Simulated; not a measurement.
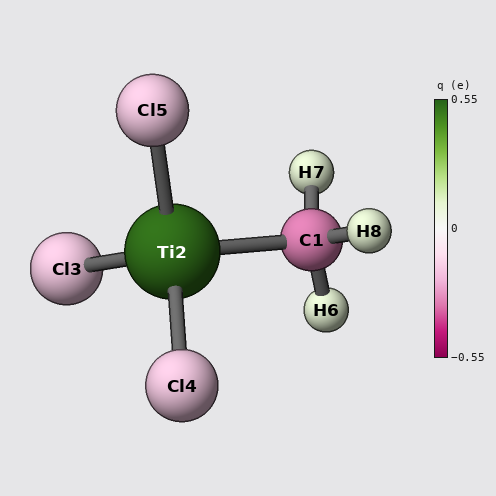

Atoms are coloured by their Mulliken charges. The species is neutral and a spin singlet. The computed structure is the end point of a PBE-D4/def2-SVP optimisation. No frequency run is at hand to confirm it as a minimum. Level of theory: RKS PBE-D4/def2-SVP.

Give the Mulliken charges atom by atom.

| atom | value (e) |
| --- | --- |
| C1 | −0.31 |
| Ti2 | 0.51 |
| Cl3 | −0.16 |
| Cl4 | −0.16 |
| Cl5 | −0.16 |
| H6 | 0.09 |
| H7 | 0.09 |
| H8 | 0.09 |

Mulliken values depend strongly on the basis set and can even reverse the polarity of a bond.

The run behind this (8 atoms in its input) took 8.5 s of wall time on 4 threads of AMD EPYC 7R43. The host was shared, and the program was a development build.
